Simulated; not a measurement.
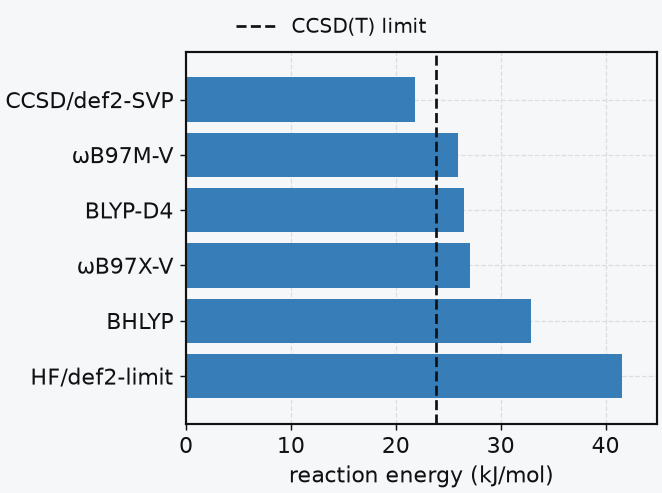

Electronic reaction energy of CH₄BFSe (CB(F)[SeH]) + SnH₂OBrCl ([OH][SnH]([Cl])[Br]) → BHSeClF (FB(Cl)[SeH]) + CH₅BrOSn ([CH3][SnH]([OH])[Br]) (SMILES in brackets) at several levels (functionals in def2-TZVPP unless a basis is named), isolated molecules at PBE0-D4 triple-zeta geometries, minima by their frequencies, no zero-point or thermal terms. The line is frozen-core CCSD(T) at the basis limit (MP2 extrapolated from triple and quadruple zeta, plus CCSD(T) less MP2 in a smaller set). No dispersion term is added to BHLYP. The distance of CCSD/def2-SVP to the limit includes basis error. Core potentials past Kr. The limit lies 5.0 kJ/mol from CCSD(T)/def2-TZVPP, so the line itself is uncertain by a part of that.

What range do the values span, the line included?

Answer. From 21.8 kJ/mol (CCSD/def2-SVP) to 41.6 kJ/mol (HF/def2-limit).

What do zero-point energy and temperature add?

Answer. Zero-point change −1.2 kJ/mol; at 298.15 K and 1 bar the CCSD(T) limit plus thermal terms gives an enthalpy of reaction of 22.6 and a free energy of 22.1 kJ/mol (harmonic PBE0-D4 modes, ideal gas).

Known limits of this run: no scalar relativity up to krypton; outer-core shells are correlated without core-valence functions, which makes the correlated values less sure; spin-orbit coupling is left out, and with Sn it can shift these values.
